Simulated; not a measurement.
## 1T-MnBrI bilayer, AA: dipole of the cell against applied field, fitted and tested on a withheld row

System: 1T-MnBrI bilayer, AA, 2 I, 2 Mn and 2 Br in the cell. Cell as run: a = 3.959, b = 3.959, c = 27.634 Å, angles 90.0, 90.0, 120.0°, 6 atoms. From the study “1T-MnBrI bilayer (AA) in a perpendicular field”.

Method: plane-wave DFT, PBE-D3(BJ), built-in PAW; response to a field along the normal, atoms held. The program's warnings: stability check not made and xc potential rough in thin density. Semilocal functionals give gaps that are too small, and excitons are not included. Spin-orbit coupling is left out, which matters for the bands of elements this heavy.

Results; the value marked ? is withheld:

```
applied field (V/Å)  dipole of the cell (e·Å)
              -0.25                   -0.2178
              -0.03                   -0.0527
                  0                   -0.0302
               0.03                   -0.0077
               0.15                         ?
               0.25                    0.1580
```

**Question.** Fit the rows given and predict the dipole of the cell at applied field = 0.15 V/Å.

**Law.** In a weak field the induced dipole is proportional to the field, so the points should lie on a straight line whose intercept is the permanent dipole. In symbols, p = c0 + c1 F, with dipole of the cell in e·Å.

**Fit.** Least squares on 5 rows: the means are 0 for F and -0.03008 for the value; the sums about the means are Sxx = 0.1268 and Sxy = 0.0953. So c1 = Sxy/Sxx = 0.751577 and c0 = -0.03008 − c1 × 0 = -0.03008.

```
applied field (V/Å)  computed       fit  computed − fit
              -0.25   -0.2178  -0.21797         0.00017
              -0.03   -0.0527  -0.05263        -0.00007
                  0   -0.0302  -0.03008        -0.00012
               0.03   -0.0077  -0.00753        -0.00017
               0.25    0.1580   0.15781         0.00019
```

The slope, 0.752 e Å²/V, is the response of the cell; times 14.40 eV Å it is a polarisability volume α of 10.8 Å³. Over the cell's area of 13.58 Å², 4πα/A = 10 Å, which in a slab model is d (1 − 1/ε).

**Prediction.** At applied field = 0.15 V/Å the law predicts 0.08266 e·Å. The computed value is 0.0825 e·Å, 0.00016 below the prediction (0.2 % of it). The row lies between fitted rows, so this is an interpolation. The miss is about equal to the rms residual of the fit, 0.00015.

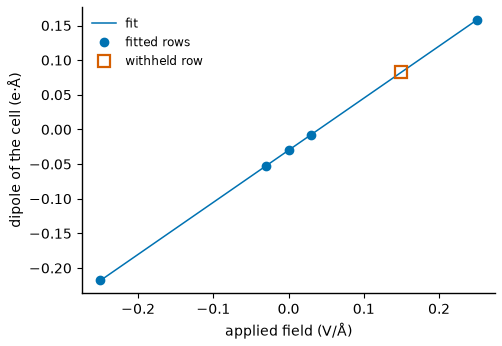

The rows, the fitted law and the withheld row.

Measured cost of this study's runs, whether or not they are used above (PBE-D3(BJ), spin-polarised, MnIBr, 6 atoms, k-mesh 18×18×1, cutoff 420 eV), all on 4 threads of Intel Xeon Platinum 8559C (Emerald Rapids), shared host:

| run | runs | wall time |
| --- | --- | --- |
| SCF, bands and DOS | 2 | 52 to 55 s each |
| SCF and bands | 4 | 43 to 45 s each |

[Logs are printed without paths, hosts, clocks, repeated set-up lines and the standing remarks that a program may print on its own settings, such as how far it seeks lower states.]

[Hosts, paths, dates, database ids (printed as entryN), source tags and the programs' standing remarks are cut or masked in the printed files.]

[Maps of the electrostatic potential energy from the program leave out the sawtooth potential of an applied field or a dipole correction, so their vacuum need not be flat; planar profiles and work functions include it.]
